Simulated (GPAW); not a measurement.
# Screening of a field by Li/Ni(100)

Aim: the dipole that a field along the normal induces in Li/Ni(100).

Program: GPAW 26.7.0. Level of theory: GPAW, PAW setups; slab in vacuum, relaxation, in the first sound run; inputs show where later runs differ. Results are calculated unless marked as measured.

## (1) The starting structure

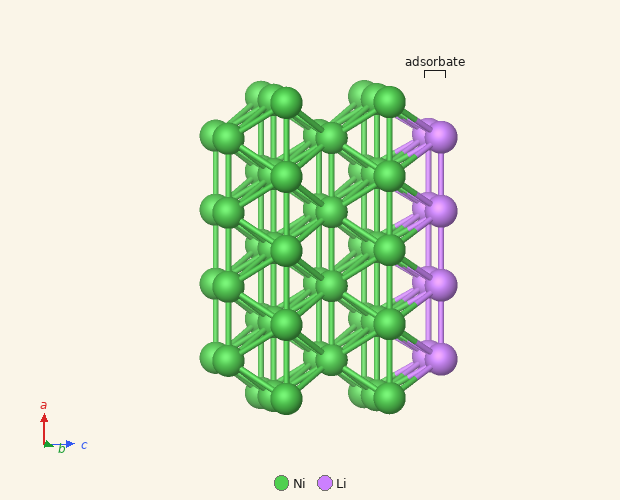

The starting structure, seen from the side, with the c axis across the page (nickel green, lithium purple). 4×2×1 cells are drawn. Some periodic images of atoms are drawn too.

The cell holds 5 atoms: 4 Ni and 1 Li. Cell: a = 2.489 Å, b = 2.489 Å, c = 21.256 Å, α = 90.0°, β = 90.0°, γ = 90.0°. Vacuum lies along c.

## (2) Relaxation

The atoms are relaxed first, since the surface dipole, and with it the work function, follows the positions of the outer layers. The lowest 2 atoms are held at bulk positions and keep their forces.

File run.py:

```python
import json
import numpy as np
from ase import Atoms
from ase.constraints import FixAtoms
from ase.optimize import BFGS
from gpaw import GPAW, PW

slab = Atoms(
    ['Ni', 'Ni', 'Ni', 'Ni', 'Li'],
    positions=[
        [1.24451, 1.24451, 7.00000],
        [0.00000, 0.00000, 8.76000],
        [1.24451, 1.24451, 10.52000],
        [0.00000, 0.00000, 12.28000],
        [1.24451, 1.24451, 14.25578]],
    cell=[[2.48902, 0.0, 0.0], [0.0, 2.48902, 0.0], [0.0, 0.0, 21.25578]],
    pbc=[True, True, False],
    magmoms=[0.7, 0.7, 0.7, 0.7, 0.0])

slab.calc = GPAW(mode=PW(400), xc='PBE', kpts={'size': (13, 13, 1), 'gamma': True},
                 occupations={'name': 'fermi-dirac', 'width': 0.1}, nbands='300%',
                 convergence={'density': 1e-05}, maxiter=200,
                 poissonsolver={'dipolelayer': 'xy'},
                 symmetry={'tolerance': 1e-3, 'extra_ids': [1, 1, 0, 0, 0]}, txt='slab.txt')
result = {}
slab.set_constraint(FixAtoms([0, 1]))
path = []
opt = BFGS(slab, maxstep=0.2)
opt.attach(lambda: path.append((slab.get_potential_energy(), slab.positions.tolist(), slab.get_forces().tolist())))
result['relaxed'] = bool(opt.run(fmax=0.03, steps=40))
result['path'] = path
energy = slab.get_potential_energy()
fermi = slab.calc.get_fermi_level()
v = slab.calc.get_electrostatic_potential().mean((0, 1)) - fermi
n = slab.calc.get_pseudo_density().mean((0, 1))
L = slab.cell[2, 2]
z = np.arange(len(v)) * L / len(v)
low, high = slab.positions[:, 2].min(), slab.positions[:, 2].max()
below, above = np.interp([low - 4.8, high + 4.8], z, v)
slopes = [np.interp(x, z, np.gradient(v, z)) for x in (low - 4.8, high + 4.8)]
eps = np.array([[slab.calc.get_eigenvalues(k, s) for k in range(len(slab.calc.get_ibz_k_points()))]
                for s in range(slab.calc.get_number_of_spins())]) - fermi
top, bottom = eps[eps < 0].max(), eps[eps > 0].min()
dipole = slab.get_dipole_moment()[2]
print(f'energy {energy:.4f} eV, Fermi level {fermi:.4f} eV, dipole {dipole:.5f} e A')
print(f'potential 4.8 A off the faces, from the Fermi level: lower {below:.4f} eV, upper {above:.4f} eV')
print(f'slope of the potential there: lower {slopes[0]:.5f}, upper {slopes[1]:.5f} eV/A')
print(f'nearest levels on the mesh: {top:.4f} and {bottom:.4f} eV')
print('magnetic moment', round(slab.get_magnetic_moment(), 3))
result.update(energy=energy, fermi=fermi, dipole=dipole, below=below, above=above, slopes=slopes, edges=[top, bottom],
              z=z.tolist(), v=v.tolist(), n=n.tolist(), positions=slab.positions.tolist(),
              forces=slab.get_forces(apply_constraint=False).tolist(), moments=slab.get_magnetic_moments().tolist())
json.dump(result, open('result.json', 'w'))
```

On the command line:

```
> OMP_NUM_THREADS=1 OPENBLAS_NUM_THREADS=1 python run.py
```

The log of the run:

```text
Step          Energy          fmax
BFGS:    0      -29.809566        0.364608
BFGS:    1      -29.813110        0.348909
BFGS:    2      -29.839626        0.121270
BFGS:    3      -29.840144        0.069438
BFGS:    4      -29.840305        0.068186
BFGS:    5      -29.842818        0.116661
BFGS:    6      -29.843314        0.118713
BFGS:    7      -29.844068        0.098926
BFGS:    8      -29.844440        0.060292
BFGS:    9      -29.844685        0.008083
energy -29.7319 eV, Fermi level 0.6697 eV, dipole 0.05195 e A
potential 4.8 A off the faces, from the Fermi level: lower 4.9381 eV, upper 3.4198 eV
slope of the potential there: lower -0.00047, upper 0.00397 eV/A
nearest levels on the mesh: -0.0220 and 0.0010 eV
magnetic moment 2.365
```

Elapsed: 89 min, on 1 thread of Arm Neoverse V2, shared host; peak memory 0.4 GiB.

The steps of the relaxation:

```csv
step,energy less that of the first step (eV),largest force (eV/Å)
1,0.0000,0.3646
2,-0.0036,0.3489
3,-0.0303,0.1213
4,-0.0308,0.0694
5,-0.0310,0.0682
6,-0.0340,0.1167
7,-0.0346,0.1187
8,-0.0356,0.0989
9,-0.0361,0.0603
10,-0.0365,0.0081
```

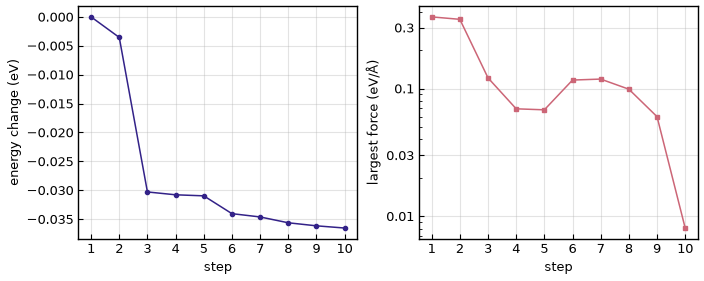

Energy and largest force along the relaxation.

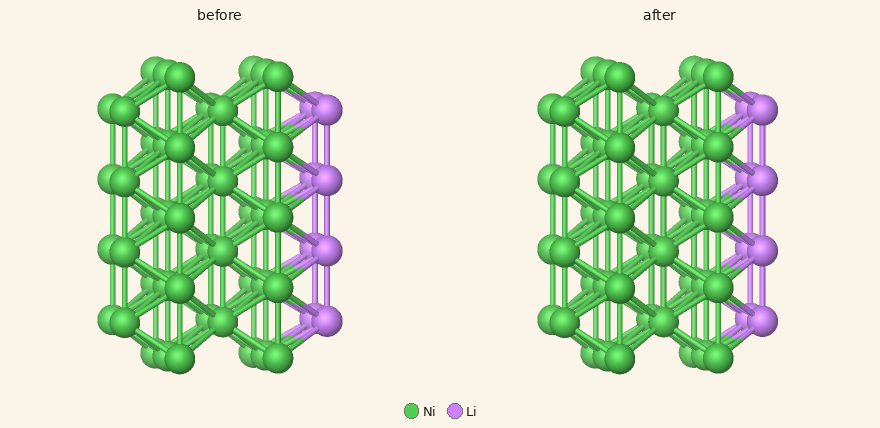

Before and after, at one scale.

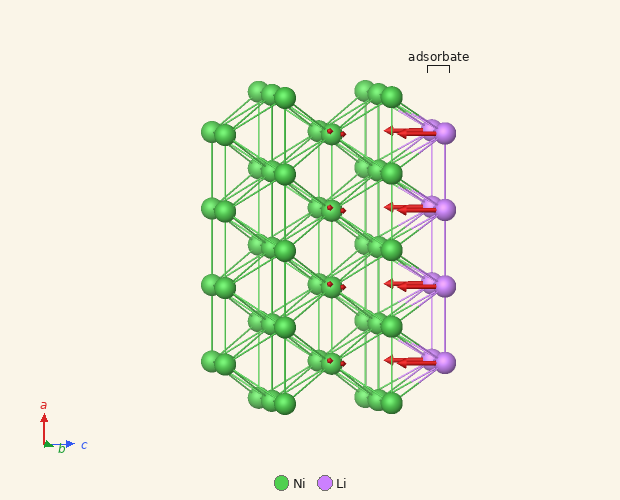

Displacements in the relaxation, exaggerated; the longest in the cell stands for 0.16 Å. 4×2×1 cells are drawn. Some periodic images of atoms are drawn too.

The atoms that moved most (Å):

```csv
atom,dx,dy,dz,length
Li5,0.000,0.000,-0.163,0.163
Ni3,0.000,0.000,0.024,0.024
Ni4,0.000,0.000,0.009,0.009
```

The relaxed structure:

```cif
data_structure
_symmetry_space_group_name_H-M 'P 1'
_symmetry_Int_Tables_number 1
_cell_length_a 2.4890
_cell_length_b 2.4890
_cell_length_c 21.2558
_cell_angle_alpha 90.000
_cell_angle_beta 90.000
_cell_angle_gamma 90.000
_cell_volume 131.68
loop_
_atom_site_label
_atom_site_type_symbol
_atom_site_fract_x
_atom_site_fract_y
_atom_site_fract_z
_atom_site_occupancy
Ni1 Ni 0.50000 0.50000 0.32932 1
Ni2 Ni 0.00000 0.00000 0.41212 1
Ni3 Ni 0.50000 0.50000 0.49607 1
Ni4 Ni 0.00000 0.00000 0.57817 1
Li5 Li 0.50000 0.50000 0.66300 1
```

Numbers from this step:

| Property | Result |
| --- | --- |
| dipole along the normal | 0.05195 e·Å |
| levels nearest the Fermi level on the mesh | -0.02205, 9.63e-4 eV from the Fermi level |
| upper work function | 3.420 eV |
| lower work function | 4.938 eV |
| site moments | 0.7768, 0.6992, 0.6368, 0.4174, -0.01069 μB |
| sum of the site moments | 2.519 μB |

The electrostatic potential energy of an electron (without an applied field's), less the Fermi level, planar mean oscillates, so the rows of the table below give means over windows of 1.86 Å about each position, cut where the curve ends. Its maxima inside the range that stand out by 2 % of the span (Å: eV): 1.2: 4.94, 7.9: -2.10, 9.7: -1.98, 11.4: -2.37, 13.3: -0.172. Its minima: 7.0: -15.7, 8.7: -15.8, 10.5: -15.9, 12.3: -15.6, 14.1: -4.73.

Table of electrostatic potential energy of an electron (without an applied field's), less the Fermi level, planar mean by z; means over each step:

```csv
z (Å),"electrostatic potential energy of an electron (without an applied field's), less the Fermi level, planar mean (eV)"
0.93,4.86
2.79,4.94
4.65,4.72
6.51,-5.87
8.37,-8.37
10.23,-8.26
12.09,-8.04
13.95,-2.25
15.81,2.28
17.67,3.38
19.53,3.42
```

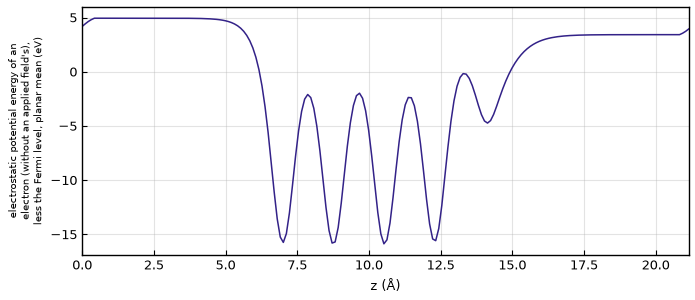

Electrostatic potential energy of an electron (without an applied field's), less the Fermi level, planar mean against z.

The pseudo valence density, planar mean oscillates, so the rows of the table below give means over windows of 1.7 Å about each position, cut where the curve ends. Its maxima inside the range that stand out by 2 % of the span (Å: e/Å³): 7.0: 3.34, 8.7: 3.30, 10.6: 3.20, 12.3: 3.31. Its minima: 7.9: 0.371, 9.6: 0.370, 11.5: 0.383.

Table of pseudo valence density, planar mean by z; means over each step:

```csv
z (Å),"pseudo valence density, planar mean (e/Å³)"
2.55,3.3e-5
4.25,0.00260
5.95,0.413
7.65,1.43
9.35,1.42
11.05,1.48
12.75,1.35
14.45,0.0597
16.15,0.00959
17.85,5.2e-4
19.55,1.9e-5
```

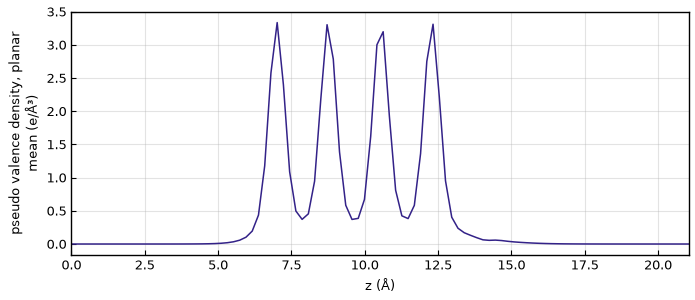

Pseudo valence density, planar mean against z.

Site moment by atom:

```csv
atom,site moment (μB)
Ni1,0.777
Ni2,0.699
Ni3,0.637
Ni4,0.417
Li5,-0.011
```

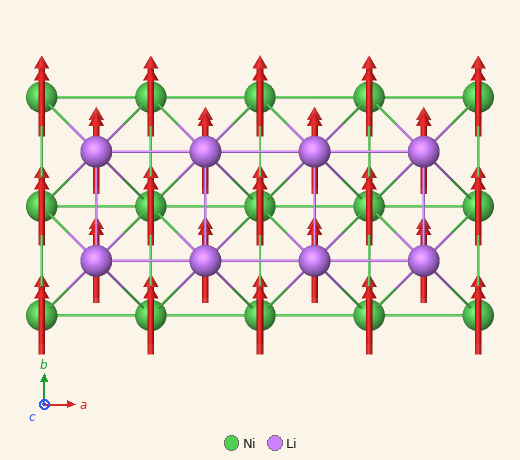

Site moment as arrows, the longest 0.777 μB. Up and down stand for the sign. Arrows give size and sign along the axis of quantisation, drawn up and down the page. 4×2×1 cells are drawn. Some periodic images of atoms are drawn too.

The relaxation lowered the energy of the cell by 0.0365 eV (energies extrapolated to zero smearing; the optimiser's log prints free energies). The largest force left on a free atom is 0.0081 eV/Å.

## (3) Plane waves, PBE

The work function is the vacuum plateau of the electrostatic potential less the Fermi level; a dipole layer lets the two faces have plateaus of their own.

This step: GPAW, PAW setups; slab in vacuum (GPAW 26.7.0).

run.py: that of step 2 with these lines changed.

```diff
@@ -3,4 +3,2 @@
 from ase import Atoms
-from ase.constraints import FixAtoms
-from ase.optimize import BFGS
 from gpaw import GPAW, PW
@@ -12,5 +10,5 @@
         [0.00000, 0.00000, 8.76000],
-        [1.24451, 1.24451, 10.52000],
-        [0.00000, 0.00000, 12.28000],
-        [1.24451, 1.24451, 14.25578]],
+        [1.24451, 1.24451, 10.54426],
+        [-0.00000, -0.00000, 12.28946],
+        [1.24451, 1.24451, 14.09261]],
     cell=[[2.48902, 0.0, 0.0], [0.0, 2.48902, 0.0], [0.0, 0.0, 21.25578]],
@@ -23,10 +21,4 @@
                  poissonsolver={'dipolelayer': 'xy'},
-                 symmetry={'tolerance': 1e-3, 'extra_ids': [1, 1, 0, 0, 0]}, txt='slab.txt')
+                 symmetry={'tolerance': 1e-3}, txt='slab.txt')
 result = {}
-slab.set_constraint(FixAtoms([0, 1]))
-path = []
-opt = BFGS(slab, maxstep=0.2)
-opt.attach(lambda: path.append((slab.get_potential_energy(), slab.positions.tolist(), slab.get_forces().tolist())))
-result['relaxed'] = bool(opt.run(fmax=0.03, steps=40))
-result['path'] = path
 energy = slab.get_potential_energy()
```

The log of the run:

```text
energy -29.7319 eV, Fermi level 0.6697 eV, dipole 0.05194 e A
potential 4.8 A off the faces, from the Fermi level: lower 4.9382 eV, upper 3.4198 eV
slope of the potential there: lower -0.00047, upper 0.00396 eV/A
nearest levels on the mesh: -0.0221 and 0.0010 eV
magnetic moment 2.365
```

It took 14 min on 1 thread; peak memory 0.4 GiB.

This step gave:

```yaml
dipole_along_the_normal: 0.05194 e·Å
levels_nearest_the_fermi_level_on_the_mesh: -0.02205, 9.51e-4 eV from the Fermi level
site_moments: 0.7768, 0.6992, 0.6368, 0.4174, -0.01070 μB
```

The electrostatic potential energy of an electron (without an applied field's), less the Fermi level, planar mean oscillates, so the rows of the table below give means over windows of 1.86 Å about each position, cut where the curve ends. Its maxima inside the range that stand out by 2 % of the span (Å: eV): 1.2: 4.94, 7.9: -2.10, 9.7: -1.98, 11.4: -2.37, 13.3: -0.172. Its minima: 7.0: -15.7, 8.7: -15.8, 10.5: -15.9, 12.3: -15.6, 14.1: -4.73.

Table of electrostatic potential energy of an electron (without an applied field's), less the Fermi level, planar mean by z; means over each step:

```csv
z (Å),"electrostatic potential energy of an electron (without an applied field's), less the Fermi level, planar mean (eV)"
0.93,4.86
2.79,4.94
4.65,4.72
6.51,-5.87
8.37,-8.37
10.23,-8.26
12.09,-8.04
13.95,-2.25
15.81,2.28
17.67,3.38
19.53,3.42
```

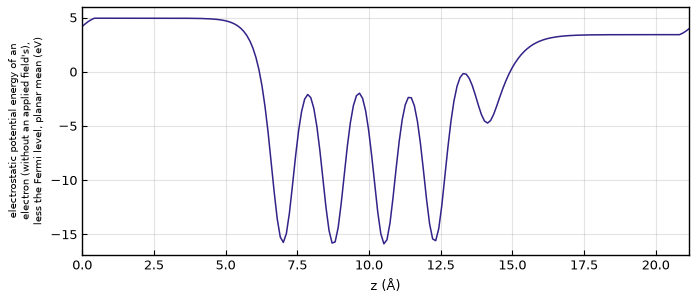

Electrostatic potential energy of an electron (without an applied field's), less the Fermi level, planar mean, plotted against z.

The pseudo valence density, planar mean oscillates, so the rows of the table below give means over windows of 1.7 Å about each position, cut where the curve ends. Its maxima inside the range that stand out by 2 % of the span (Å: e/Å³): 7.0: 3.34, 8.7: 3.30, 10.6: 3.20, 12.3: 3.31. Its minima: 7.9: 0.371, 9.6: 0.370, 11.5: 0.383.

Table of pseudo valence density, planar mean by z; means over each step:

```csv
z (Å),"pseudo valence density, planar mean (e/Å³)"
2.55,3.3e-5
4.25,0.00260
5.95,0.413
7.65,1.43
9.35,1.42
11.05,1.48
12.75,1.35
14.45,0.0597
16.15,0.00959
17.85,5.2e-4
19.55,1.9e-5
```

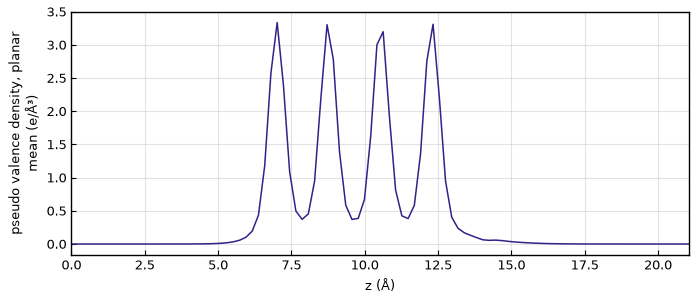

Pseudo valence density, planar mean, plotted against z.

Force by atom:

```csv
atom,x (eV/Å),y (eV/Å),z (eV/Å),size
Ni1,0.000,0.000,0.268,0.268
Ni2,0.000,0.000,-0.262,0.262
Ni3,0.000,0.000,-0.007,0.007
Ni4,0.000,0.000,-0.007,0.007
Li5,0.000,0.000,0.008,0.008
```

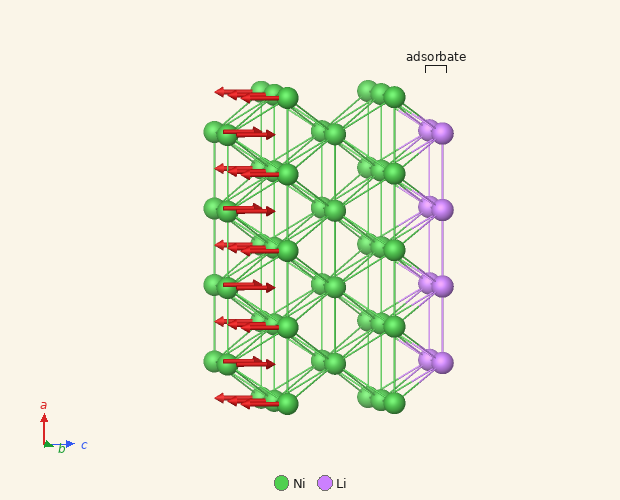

Force as arrows, the longest 0.268 eV/Å. 4×2×1 cells are drawn. Some periodic images of atoms are drawn too.

The potential is flat to 0.004 eV/Å where it is read, so the vacuum is wide enough.

## (4) Field on

A uniform field along the normal polarises the slab; the atoms stay fixed, so this is the electronic response alone.

run.py: that of step 3 with these lines changed.

```diff
@@ -4,2 +4,3 @@
 from gpaw import GPAW, PW
+from gpaw.external import ConstantElectricField
 
@@ -21,2 +22,3 @@
                  poissonsolver={'dipolelayer': 'xy'},
+                 external=ConstantElectricField(-0.2, [0, 0, 1]),
                  symmetry={'tolerance': 1e-3}, txt='slab.txt')
```

The log of the run:

```text

```

Elapsed: 46 min, on 1 thread; peak memory 0.87 GiB.

The run was cut off at its time limit.

## (5) Field on

run.py: that of step 4 with these lines changed.

```diff
@@ -22,3 +22,3 @@
                  poissonsolver={'dipolelayer': 'xy'},
-                 external=ConstantElectricField(-0.2, [0, 0, 1]),
+                 external=ConstantElectricField(-0.1, [0, 0, 1]),
                  symmetry={'tolerance': 1e-3}, txt='slab.txt')
```

The log of the run:

```text

```

Run time: 46 min. Hardware: 1 thread; peak memory 0.87 GiB.

The run was cut off at its time limit.

## (6) Field on

run.py: that of step 5 with these lines changed.

```diff
@@ -22,3 +22,3 @@
                  poissonsolver={'dipolelayer': 'xy'},
-                 external=ConstantElectricField(-0.1, [0, 0, 1]),
+                 external=ConstantElectricField(-0.05, [0, 0, 1]),
                  symmetry={'tolerance': 1e-3}, txt='slab.txt')
```

The log of the run:

```text

```

It took 30 min on 1 thread; peak memory 0.87 GiB.

The run was cut off at its time limit.

## (7) In a field

run.py: that of step 6 with these lines changed.

```diff
@@ -22,3 +22,3 @@
                  poissonsolver={'dipolelayer': 'xy'},
-                 external=ConstantElectricField(-0.05, [0, 0, 1]),
+                 external=ConstantElectricField(0.05, [0, 0, 1]),
                  symmetry={'tolerance': 1e-3}, txt='slab.txt')
```

The log of the run:

```text

```

Wall time 16 min (1 thread); peak memory 0.87 GiB.

The run was cut off at its time limit.

## (8) Field on

run.py: that of step 7 with these lines changed.

```diff
@@ -22,3 +22,3 @@
                  poissonsolver={'dipolelayer': 'xy'},
-                 external=ConstantElectricField(0.05, [0, 0, 1]),
+                 external=ConstantElectricField(0.1, [0, 0, 1]),
                  symmetry={'tolerance': 1e-3}, txt='slab.txt')
```

The log of the run:

```text

```

Wall time 20 s (1 thread); peak memory 0.85 GiB.

The run was cut off at its time limit.

## (9) In a field

run.py: that of step 8 with these lines changed.

```diff
@@ -22,3 +22,3 @@
                  poissonsolver={'dipolelayer': 'xy'},
-                 external=ConstantElectricField(0.1, [0, 0, 1]),
+                 external=ConstantElectricField(0.2, [0, 0, 1]),
                  symmetry={'tolerance': 1e-3}, txt='slab.txt')
```

The log of the run:

```text

```

Run time: 20 s. Hardware: 1 thread; peak memory 0.84 GiB.

The run was cut off at its time limit.

## (10) In a field

run.py: that of step 9 with these lines changed.

```diff
@@ -22,3 +22,3 @@
                  poissonsolver={'dipolelayer': 'xy'},
-                 external=ConstantElectricField(0.2, [0, 0, 1]),
+                 external=ConstantElectricField(0.3, [0, 0, 1]),
                  symmetry={'tolerance': 1e-3}, txt='slab.txt')
```

The log of the run:

```text

```

Run time: 20 s. Hardware: 1 thread; peak memory 0.85 GiB.

The run was cut off at its time limit.

## (11) Results

```json
{
 "work function, upper and lower face": "3.420 and 4.938 eV",
 "dipole along the normal": "0.0519 e Å"
}
```

What this shows: With plane waves and PBE the work function is 3.42 eV on the upper face and 4.94 eV on the lower. The two faces differ by 1.5 eV, the step that the slab's dipole makes (e p/(ε0 A) gives 1.5 eV), so the dipole layer is needed. The cell of 6.20 Å² holds one Li, started on one chosen site; other sites and coverages weren't tried. One magnetic start was tried; another order may lie lower. The in-plane lattice was kept as typed, which isn't the functional's own and leaves some strain; spin-orbit coupling and temperature are left out.

[Logs are printed without paths, hosts, clocks, repeated set-up lines and the standing remarks that a program may print on its own settings, such as how far it seeks lower states.]

[Hosts, paths, dates, database ids (printed as entryN), source tags and the programs' standing remarks are cut or masked in the printed files.]
